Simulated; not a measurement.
# SnO and PbO side by side

SnO and PbO in single layers of one structure, both calculated with the PBE functional. They differ in one element alone, Sn and Pb, which stand in one column of the periodic table. Each panel has its zero at its own valence-band top.

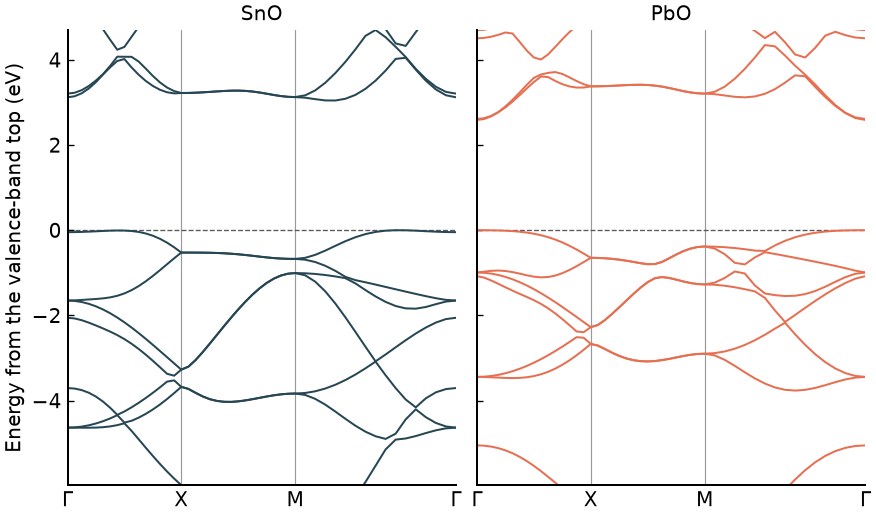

| compound | a (Å) | gap on the path (eV) | kind | valence top | conduction bottom |
| --- | --- | --- | --- | --- | --- |
| SnO | 3.82 | 3.05 | indirect | between Γ and M (about 38 % of the way from Γ) | between M and Γ (about 25 % of the way from M) |
| PbO | 4.01 | 2.59 | direct | Γ | Γ |

From SnO to PbO the gap falls, from 3.05 to 2.59 eV. SnO is indirect and PbO is direct. Spin–orbit coupling is left out, which matters most for the heaviest of them.

Wall times of the underlying runs (SCF, bands and DOS, PBE-D3(BJ), 4 atoms, k-mesh 12×12×1, cutoff 420 eV), on shared hosts:

| formula | hardware | wall time |
| --- | --- | --- |
| SnO | 2 threads of Intel Xeon Platinum 8375C at 2.90GHz (Ice Lake) | 13 s |
| PbO | 2 threads of Arm Neoverse V1 | 28 s |
